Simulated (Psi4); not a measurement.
# GaSiH4F (SMILES [F][GaH][SiH3]): a chain of runs

Wanted: a series of 15 runs (B3LYP-D3(BJ)/def2-SVP, UB3LYP-D3(BJ)/def2-SVP) of FGaH4Si and its partners. 

Program for the calculation: Psi4 1.11.

## 1. The molecule

The species is GaSiH4F (7 atoms), meant as a singlet with charge 0. As SMILES, `[F][GaH][SiH3]`. The coordinates come from a PBE0-D4/def2-TZVP relaxation.

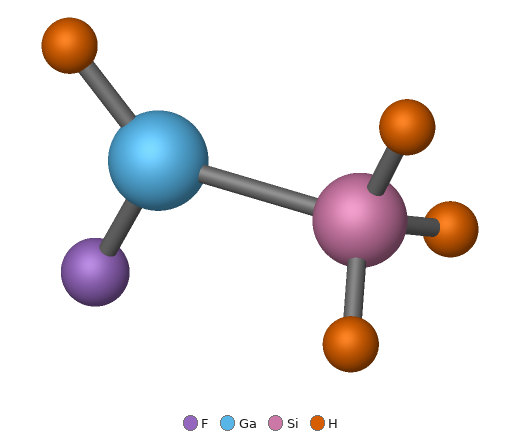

Viewed from a chosen angle; fluorine purple, gallium blue, silicon pink, hydrogen orange.

## 2. A single-point energy at B3LYP-D3(BJ)/def2-SVP (density fitting) (run 1)

Contents of calc.py:

```python
import psi4

psi4.set_memory('1600 MB')
psi4.set_num_threads(1)
psi4.core.set_output_file('psi4.out', False)

geom = psi4.geometry("""
0 1
F
Ga 1 1.76606
Si 2 2.406074 1 112.74047
H 2 1.564914 1 112.29019 3 179.86453
H 3 1.487412 2 109.39254 4 -117.29049
H 3 1.48708 5 108.78138 2 -121.6556
H 3 1.48697 6 108.90609 5 118.52527
symmetry c1
""")

options = {'basis': 'def2-SVP'}
psi4.set_options(options)

e_tot = psi4.energy("B3LYP-D3BJ2B")
print('E =', round(e_tot, 9))
for k, v in sorted(psi4.core.scalar_variables().items()):
    print(f'{k:45s} {v:18.10f}')
```

Run with:

```sh
$ python calc.py
```

psi4.out:

```text
=> Loading Basis Set <=

    Name: DEF2-SVP
    Role: ORBITAL
    Keyword: BASIS

   => B3LYP-D3(BJ): Empirical Dispersion <=

        s6 =       1.000000
        s8 =       1.988900
        a1 =       0.398100
        a2 =       4.421100

         ---------------------------------------------------------
                                   SCF
                              RKS Reference
                        1 Threads,   1525 MiB Core
         ---------------------------------------------------------

  ==> Geometry <==

    Molecular point group: c1
    Full point group: C1

    Geometry (in Angstrom), charge = 0, multiplicity = 1:

       Center              X                  Y                   Z               Mass
    ------------   -----------------  -----------------  -----------------  -----------------
         F           -0.000092480913     0.573381828540    -1.736445797853    18.998403162730
         GA          -0.000092480913     0.573381828540     0.029614202147    68.925573500000
         SI          -0.000092480913    -1.645656683975     0.959700312919    27.976926534650
         H            0.003331105110     2.021353072513     0.623182549586     1.007825032230
         H            1.244771354325    -2.351300788445     0.553775581859     1.007825032230
         H           -0.065704841272    -1.606521803162     2.444816606571     1.007825032230
         H           -1.171762219143    -2.403167047507     0.445455376572     1.007825032230

  Running in c1 symmetry.

  Rotational constants: A =      0.41749  B =      0.09452  C =      0.07921 [cm^-1]
  Rotational constants: A =  12515.98234  B =   2833.75990  C =   2374.66165 [MHz]
  Nuclear repulsion =  246.997160767148955

  Charge       = 0
  Multiplicity = 1
  Electrons    = 58
  Nalpha       = 29
  Nbeta        = 29

  ==> Algorithm <==

  SCF Algorithm Type is DF.
  DIIS enabled.
  MOM disabled.
  Fractional occupation disabled.
  Guess Type is SAD.
  Energy threshold   = 1.00e-06
  Density threshold  = 1.00e-06
  Integral threshold = 1.00e-12

  ==> Primary Basis <==

  Basis Set: DEF2-SVP
    Blend: DEF2-SVP
    Number of shells: 38
    Number of basis functions: 84
    Number of Cartesian functions: 89
    Spherical Harmonics?: true
    Max angular momentum: 2

  ==> DFT Potential <==

   => LibXC <=

    Version 7.1.2

   => Composite Functional: B3LYP-D3BJ2B <=

    B3LYP-d3bj2b Hyb-GGA Exchange-Correlation Functional

    Deriv               =              1
    GGA                 =           TRUE
    Meta                =          FALSE

    Exchange Hybrid     =           TRUE
    MP2 Hybrid          =          FALSE

   => Exchange Functionals <=

    0.0800   Slater exchange
    0.7200         Becke 88

   => Exact (HF) Exchange <=

    0.2000               HF

   => Correlation Functionals <=

    0.1900   Vosko, Wilk & Nusair (VWN5_RPA)
    0.8100   Lee, Yang & Parr

   => LibXC Density Thresholds  <==

    XC_HYB_GGA_XC_B3LYP:  1.00E-15

   => Molecular Quadrature <=

    Radial Scheme          =       TREUTLER
    Pruning Scheme         =           NONE
    Nuclear Scheme         =       TREUTLER

    Blocking Scheme        =         OCTREE
    BS radius alpha        =              1
    Pruning alpha          =              1
    Radial Points          =             75
    Spherical Points       =            302
    Total Points           =         152066
    Total Blocks           =           1207
    Max Points             =            256
    Max Functions          =             82
    Weights Tolerance      =       1.00E-15

   => Loading Basis Set <=

    Name: (DEF2-SVP AUX)
    Role: JKFIT
    Keyword: DF_BASIS_SCF

  ==> Integral Setup <==

  DFHelper Memory: AOs need 0.032 GiB; user supplied 0.859 GiB.
  SCF_SUBTYPE=INCORE selected. In-core MEM_DF algorithm will be used.
  Using in-core AOs.

  ==> MemDFJK: Density-Fitted J/K Matrices <==

    J tasked:                   Yes
    K tasked:                   Yes
    wK tasked:                   No
    Memory [MiB]:               879
    Algorithm:                 Core
    Schwarz Cutoff:           1E-12
    Mask sparsity (%):       3.3447
    Fitting Condition:        1E-10

   => Auxiliary Basis Set <=

  Basis Set: (DEF2-SVP AUX)
    Blend: DEF2-UNIVERSAL-JKFIT
    Number of shells: 147
    Number of basis functions: 543
    Number of Cartesian functions: 699
    Spherical Harmonics?: true
    Max angular momentum: 5

  Cached 100.0% of DFT collocation blocks in 0.259 [GiB].

  Minimum eigenvalue in the overlap matrix is 7.3054895105E-03.
  Reciprocal condition number of the overlap matrix is 1.6561439291E-03.
    Using symmetric orthogonalization.

  ==> Pre-Iterations <==

  SCF Guess: Superposition of Atomic Densities via on-the-fly atomic UHF (no occupation information).

   -------------------------
    Irrep   Nso     Nmo
   -------------------------
     A         84      84
   -------------------------
    Total      84      84
   -------------------------

  ==> Iterations <==

                           Total Energy        Delta E     RMS |[F,P]|

   @DF-RKS iter SAD: -2312.55420408075315   -2.31255e+03   0.00000e+00
   @DF-RKS iter   1: -2314.59544571844754   -2.04124e+00   2.96195e-02 ADIIS/DIIS
   @DF-RKS iter   2: -2265.57756096499952    4.90179e+01   1.02723e-01 ADIIS
   @DF-RKS iter   3: -2314.14536254738914   -4.85678e+01   4.15233e-02 ADIIS/DIIS
   @DF-RKS iter   4: -2316.26110980524527   -2.11575e+00   3.53114e-03 ADIIS/DIIS
   @DF-RKS iter   5: -2316.28363582184875   -2.25260e-02   6.11251e-04 ADIIS/DIIS
   @DF-RKS iter   6: -2316.28495816655868   -1.32234e-03   2.59883e-04 ADIIS/DIIS
   @DF-RKS iter   7: -2316.28512339033750   -1.65224e-04   4.37427e-05 DIIS
   @DF-RKS iter   8: -2316.28512934623586   -5.95590e-06   6.29046e-06 DIIS
   @DF-RKS iter   9: -2316.28512948381240   -1.37577e-07   1.68459e-06 DIIS
   @DF-RKS iter  10: -2316.28512949356764   -9.75524e-09   4.48379e-07 DIIS
  Energy and wave function converged.

  ==> Post-Iterations <==

   Electrons on quadrature grid:
      Ntotal   =   57.9999901428 ; deviation = -9.857e-06

    Orbital Energies [Eh]
    ---------------------

    Doubly Occupied:

       1A   -372.543664     2A    -66.119971     3A    -45.927717
       4A    -40.694562     5A    -40.690465     6A    -40.690264
       7A    -24.629333     8A     -5.518939     9A     -5.292009
      10A     -3.810474    11A     -3.800795    12A     -3.798918
      13A     -3.653614    14A     -3.653228    15A     -3.653198
      16A     -1.093620    17A     -0.859978    18A     -0.858411
      19A     -0.856077    20A     -0.851685    21A     -0.847133
      22A     -0.553181    23A     -0.459788    24A     -0.382023
      25A     -0.373902    26A     -0.364814    27A     -0.362552
      28A     -0.357553    29A     -0.285250

    Virtual:

      30A     -0.076963    31A     -0.004888    32A      0.000269
      33A      0.053645    34A      0.055955    35A      0.073092
      36A      0.115259    37A      0.159724    38A      0.204149
      39A      0.254638    40A      0.276253    41A      0.285616
      42A      0.294202    43A      0.326233    44A      0.335864
      45A      0.391862    46A      0.400657    47A      0.406001
      48A      0.464783    49A      0.518132    50A      0.538280
      51A      0.550071    52A      0.569452    53A      0.578759
      54A      0.622368    55A      0.872823    56A      0.889740
      57A      0.892200    58A      0.903449    59A      1.285441
      60A      1.287746    61A      1.320627    62A      1.359838
      63A      1.485024    64A      1.499252    65A      1.558630
      66A      1.625799    67A      1.656378    68A      1.699419
      69A      1.711928    70A      1.746038    71A      1.802170
      72A      1.963042    73A      2.005884    74A      2.013944
      75A      2.060703    76A      2.169963    77A      2.170990
      78A      2.185754    79A      2.397670    80A      3.126254
      81A      3.132842    82A      3.150431    83A      3.184084
      84A      3.488304

    Final Occupation by Irrep:
              A
    DOCC [    29 ]
    NA   [    29 ]
    NB   [    29 ]

  @DF-RKS Final Energy: -2316.28512949356764

   => Energetics <=

    Nuclear Repulsion Energy =            246.9971607671489551
    One-Electron Energy =               -3719.1623614469317545
    Two-Electron Energy =                1242.8470967658511199
    DFT Exchange-Correlation Energy =     -86.9595529733317818
    Empirical Dispersion Energy =          -0.0074726063041698
    VV10 Nonlocal Energy =                  0.0000000000000000
    Total Energy =                      -2316.2851294935676378

Computation Completed

Properties will be evaluated at   0.000000,   0.000000,   0.000000 [a0]

Properties computed using the SCF density matrix

 Multipole Moments:

 ------------------------------------------------------------------------------------
     Multipole            Electronic (a.u.)      Nuclear  (a.u.)        Total (a.u.)
 ------------------------------------------------------------------------------------

 L = 1.  Multiply by 2.5417464519 to convert [e a0] to [Debye]
 Dipole X            :         -0.0122228            0.0106608           -0.0015620
 Dipole Y            :          8.2682040           -8.3971058           -0.1289017
 Dipole Z            :         -4.4475294            5.2781233            0.8305939
 Magnitude           :                                                    0.8405382

 ------------------------------------------------------------------------------------

	total time  =         12 seconds =       0.20 minutes
```

The script printed:

```text
E = -2316.285129494
B3LYP-D3(BJ) DISPERSION CORRECTION ENERGY          -0.0074726063
CURRENT ENERGY                                  -2316.2851294936
CURRENT REFERENCE ENERGY                        -2316.2851294936
DD SOLVATION ENERGY                                 0.0000000000
DFT FUNCTIONAL TOTAL ENERGY                     -2316.2776568873
DFT TOTAL ENERGY                                -2316.2851294936
DFT VV10 ENERGY                                     0.0000000000
DFT XC ENERGY                                     -86.9595529733
DISPERSION CORRECTION ENERGY                       -0.0074726063
GRID ELECTRONS ALPHA                               28.9999950714
GRID ELECTRONS BETA                                28.9999950714
GRID ELECTRONS TOTAL                               57.9999901428
NUCLEAR REPULSION ENERGY                          246.9971607671
ONE-ELECTRON ENERGY                             -3719.1623614469
PCM POLARIZATION ENERGY                             0.0000000000
PE ENERGY                                           0.0000000000
SCF ITERATION ENERGY                            -2316.2851294936
SCF ITERATIONS                                     10.0000000000
SCF TOTAL ENERGY                                -2316.2851294936
TWO-ELECTRON ENERGY                              1242.8470967659
XC GRID RADIAL POINTS                              75.0000000000
XC GRID SPHERICAL POINTS                          302.0000000000
XC GRID TOTAL POINTS                           152066.0000000000
```

Run time: 15 s. Hardware: 1 thread of AMD EPYC 7R43 (Zen 3), shared host; peak memory 0.51 GiB.

## 3. The distorted shape: a single-point energy at B3LYP-D3(BJ)/def2-SVP (density fitting) (run 2)

Contents of calc.py:

```python
import psi4

psi4.set_memory(1600000000)
psi4.set_num_threads(1)
psi4.set_output_file('output.dat', False)

geom = psi4.geometry("""
0 1
F      0.214202    -2.056800     1.555989
Ga     0.001702    -0.304700     1.493089
Si    -0.047098     0.546100    -0.757011
H     -0.096900     0.235400     2.704700
H     -1.213498    -0.030400    -1.477811
H     -0.161798     2.028700    -0.769211
H      1.199002     0.153400    -1.467011
units angstrom
symmetry c1
""")

psi4.set_options({
    'basis': 'def2-SVP',
    'reference': 'rks',
})

E, wfn = psi4.energy('b3lyp-d3(bj)', return_wfn=True)
print(f'total energy {E:.8f} hartree = {E * 27.211386:.5f} eV')
```

Run with:

```sh
$ python calc.py
```

output.dat:

```text
Psi4 1.11 release

   => Loading Basis Set <=

    Name: DEF2-SVP
    Role: ORBITAL
    Keyword: BASIS

   => B3LYP-D3(BJ): Empirical Dispersion <=

        s6 =       1.000000
        s8 =       1.988900
        a1 =       0.398100
        a2 =       4.421100

         ---------------------------------------------------------
                                   SCF
                              RKS Reference
                        1 Threads,   1525 MiB Core
         ---------------------------------------------------------

  ==> Geometry <==

    Molecular point group: c1
    Full point group: C1

    Geometry (in Angstrom), charge = 0, multiplicity = 1:

       Center              X                  Y                   Z               Mass
    ------------   -----------------  -----------------  -----------------  -----------------
         F            0.192574629113    -1.703320634327     0.636492428640    18.998403162730
         GA          -0.019925370887     0.048779365673     0.573592428640    68.925573500000
         SI          -0.068725370887     0.899579365673    -1.676507571360    27.976926534650
         H           -0.118527370887     0.588879365673     1.785203428640     1.007825032230
         H           -1.235125370887     0.323079365673    -2.397307571360     1.007825032230
         H           -0.183425370887     2.382179365673    -1.688707571360     1.007825032230
         H            1.177374629113     0.506879365673    -2.386507571360     1.007825032230

  Running in c1 symmetry.

  Rotational constants: A =      0.42459  B =      0.09467  C =      0.07956 [cm^-1]
  Rotational constants: A =  12728.75389  B =   2838.00355  C =   2385.21504 [MHz]
  Nuclear repulsion =  249.106271544361647

  Charge       = 0
  Multiplicity = 1
  Electrons    = 58
  Nalpha       = 29
  Nbeta        = 29

  ==> Algorithm <==

  SCF Algorithm Type is DF.
  DIIS enabled.
  MOM disabled.
  Fractional occupation disabled.
  Guess Type is SAD.
  Energy threshold   = 1.00e-06
  Density threshold  = 1.00e-06
  Integral threshold = 1.00e-12

  ==> Primary Basis <==

  Basis Set: DEF2-SVP
    Blend: DEF2-SVP
    Number of shells: 38
    Number of basis functions: 84
    Number of Cartesian functions: 89
    Spherical Harmonics?: true
    Max angular momentum: 2

  ==> DFT Potential <==

   => LibXC <=

    Version 7.1.2

   => Composite Functional: B3LYP-D3BJ2B <=

    B3LYP-d3bj2b Hyb-GGA Exchange-Correlation Functional

    Deriv               =              1
    GGA                 =           TRUE
    Meta                =          FALSE

    Exchange Hybrid     =           TRUE
    MP2 Hybrid          =          FALSE

   => Exchange Functionals <=

    0.0800   Slater exchange
    0.7200         Becke 88

   => Exact (HF) Exchange <=

    0.2000               HF

   => Correlation Functionals <=

    0.1900   Vosko, Wilk & Nusair (VWN5_RPA)
    0.8100   Lee, Yang & Parr

   => LibXC Density Thresholds  <==

    XC_HYB_GGA_XC_B3LYP:  1.00E-15

   => Molecular Quadrature <=

    Radial Scheme          =       TREUTLER
    Pruning Scheme         =           NONE
    Nuclear Scheme         =       TREUTLER

    Blocking Scheme        =         OCTREE
    BS radius alpha        =              1
    Pruning alpha          =              1
    Radial Points          =             75
    Spherical Points       =            302
    Total Points           =         151993
    Total Blocks           =           1176
    Max Points             =            256
    Max Functions          =             83
    Weights Tolerance      =       1.00E-15

   => Loading Basis Set <=

    Name: (DEF2-SVP AUX)
    Role: JKFIT
    Keyword: DF_BASIS_SCF

  ==> Integral Setup <==

  DFHelper Memory: AOs need 0.032 GiB; user supplied 0.858 GiB.
  SCF_SUBTYPE=INCORE selected. In-core MEM_DF algorithm will be used.
  Using in-core AOs.

  ==> MemDFJK: Density-Fitted J/K Matrices <==

    J tasked:                   Yes
    K tasked:                   Yes
    wK tasked:                   No
    Memory [MiB]:               878
    Algorithm:                 Core
    Schwarz Cutoff:           1E-12
    Mask sparsity (%):       3.2029
    Fitting Condition:        1E-10

   => Auxiliary Basis Set <=

  Basis Set: (DEF2-SVP AUX)
    Blend: DEF2-UNIVERSAL-JKFIT
    Number of shells: 147
    Number of basis functions: 543
    Number of Cartesian functions: 699
    Spherical Harmonics?: true
    Max angular momentum: 5

  Cached 100.0% of DFT collocation blocks in 0.260 [GiB].

  Minimum eigenvalue in the overlap matrix is 7.3121395653E-03.
  Reciprocal condition number of the overlap matrix is 1.6532042832E-03.
    Using symmetric orthogonalization.

  ==> Pre-Iterations <==

  SCF Guess: Superposition of Atomic Densities via on-the-fly atomic UHF (no occupation information).

   -------------------------
    Irrep   Nso     Nmo
   -------------------------
     A         84      84
   -------------------------
    Total      84      84
   -------------------------

  ==> Iterations <==

                           Total Energy        Delta E     RMS |[F,P]|

   @DF-RKS iter SAD: -2312.66455532566988   -2.31266e+03   0.00000e+00
   @DF-RKS iter   1: -2314.59179474020675   -1.92724e+00   2.95629e-02 DIIS/ADIIS
   @DF-RKS iter   2: -2266.67479292459075    4.79170e+01   1.05971e-01 ADIIS
   @DF-RKS iter   3: -2314.09677925672668   -4.74220e+01   4.18436e-02 DIIS/ADIIS
   @DF-RKS iter   4: -2316.23873542407728   -2.14196e+00   3.64696e-03 DIIS/ADIIS
   @DF-RKS iter   5: -2316.26195989686676   -2.32245e-02   7.08905e-04 DIIS/ADIIS
   @DF-RKS iter   6: -2316.26355850109439   -1.59860e-03   2.96410e-04 DIIS/ADIIS
   @DF-RKS iter   7: -2316.26378491855530   -2.26417e-04   3.73883e-05 DIIS
   @DF-RKS iter   8: -2316.26378968136078   -4.76281e-06   7.70020e-06 DIIS
   @DF-RKS iter   9: -2316.26378993272056   -2.51360e-07   1.76200e-06 DIIS
   @DF-RKS iter  10: -2316.26378994174183   -9.02128e-09   4.42902e-07 DIIS
  Energy and wave function converged.

  ==> Post-Iterations <==

   Electrons on quadrature grid:
      Ntotal   =   57.9999877543 ; deviation = -1.225e-05

    Orbital Energies [Eh]
    ---------------------

    Doubly Occupied:

       1A   -372.542651     2A    -66.114167     3A    -45.929074
       4A    -40.695722     5A    -40.691527     6A    -40.691290
       7A    -24.625875     8A     -5.520693     9A     -5.286341
      10A     -3.811628    11A     -3.802612    12A     -3.801228
      13A     -3.647781    14A     -3.647634    15A     -3.647612
      16A     -1.090793    17A     -0.866161    18A     -0.859535
      19A     -0.858113    20A     -0.855235    21A     -0.849598
      22A     -0.549797    23A     -0.472063    24A     -0.386774
      25A     -0.371077    26A     -0.364305    27A     -0.358630
      28A     -0.356624    29A     -0.284197

    Virtual:

      30A     -0.076769    31A     -0.001178    32A      0.018068
      33A      0.056708    34A      0.058538    35A      0.074290
      36A      0.101002    37A      0.179903    38A      0.214025
      39A      0.255075    40A      0.280450    41A      0.286123
      42A      0.294326    43A      0.328140    44A      0.339048
      45A      0.394062    46A      0.401586    47A      0.414370
      48A      0.466755    49A      0.521589    50A      0.549177
      51A      0.562194    52A      0.573162    53A      0.580774
      54A      0.626081    55A      0.885254    56A      0.896093
      57A      0.904269    58A      1.004370    59A      1.288928
      60A      1.289850    61A      1.318924    62A      1.363583
      63A      1.489327    64A      1.518372    65A      1.588764
      66A      1.634852    67A      1.674704    68A      1.716812
      69A      1.735788    70A      1.761415    71A      1.846901
      72A      1.966845    73A      2.005099    74A      2.019223
      75A      2.059279    76A      2.156455    77A      2.174199
      78A      2.175874    79A      2.540998    80A      3.129207
      81A      3.135656    82A      3.153211    83A      3.196889
      84A      3.501579

    Final Occupation by Irrep:
              A
    DOCC [    29 ]
    NA   [    29 ]
    NB   [    29 ]

  @DF-RKS Final Energy: -2316.26378994174183

   => Energetics <=

    Nuclear Repulsion Energy =            249.1062715443616469
    One-Electron Energy =               -3723.3192110714608134
    Two-Electron Energy =                1244.9559878304464746
    DFT Exchange-Correlation Energy =     -86.9992800829401034
    Empirical Dispersion Energy =          -0.0075581621489885
    VV10 Nonlocal Energy =                  0.0000000000000000
    Total Energy =                      -2316.2637899417413792

Computation Completed

Properties will be evaluated at   0.000000,   0.000000,   0.000000 [a0]

Properties computed using the SCF density matrix

 Multipole Moments:

 ------------------------------------------------------------------------------------
     Multipole            Electronic (a.u.)      Nuclear  (a.u.)        Total (a.u.)
 ------------------------------------------------------------------------------------

 L = 1.  Multiply by 2.5417464519 to convert [e a0] to [Debye]
 Dipole X            :          0.2862156           -0.3899894           -0.1037738
 Dipole Y            :         -4.0184451            4.8705862            0.8521411
 Dipole Z            :          8.8206689           -8.7846340            0.0360349
 Magnitude           :                                                    0.8591926

 ------------------------------------------------------------------------------------

	total time  =         12 seconds =       0.20 minutes
```

On the terminal:

```text
total energy -2316.26378994 hartree = -63028.74807 eV
```

Run time: 15 s. Hardware: 1 thread of AMD EPYC 7R43 (Zen 3), shared host; peak memory 0.5 GiB.

Runs 3 to 14 aren't shown in full; the table further down has their settings and results.

[end of part 1 of 2]
